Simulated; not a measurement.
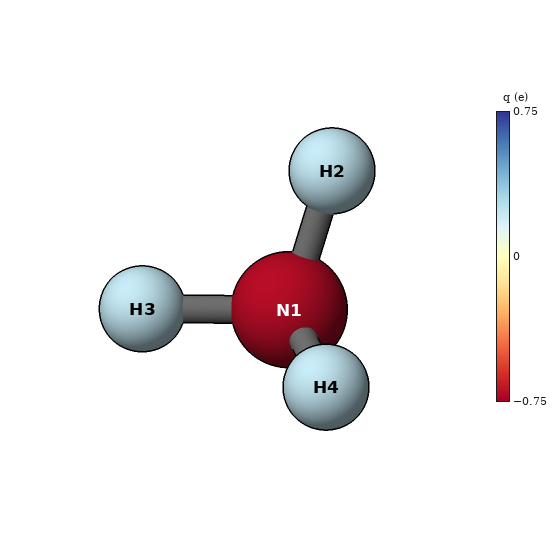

Atoms are coloured by their Mulliken charges. Computed geometry: PBE0-D4/def2-TZVP optimisation. No frequency run is at hand to confirm it as a minimum. Properties computed with RKS PBE0-D4/def2-TZVP.

Give the Mulliken charges atom by atom.

```
atom  value (e)
  N1      −0.70
  H2       0.23
  H3       0.23
  H4       0.23
```

Mulliken values depend strongly on the basis set and can even reverse the polarity of a bond.

Time and hardware: the PBE0-D4/def2-TZVP relaxation behind this (4 atoms in its input) took 0.85 s of wall time on 2 threads of Arm Neoverse V2. The host was shared with other jobs. The program was a development build.
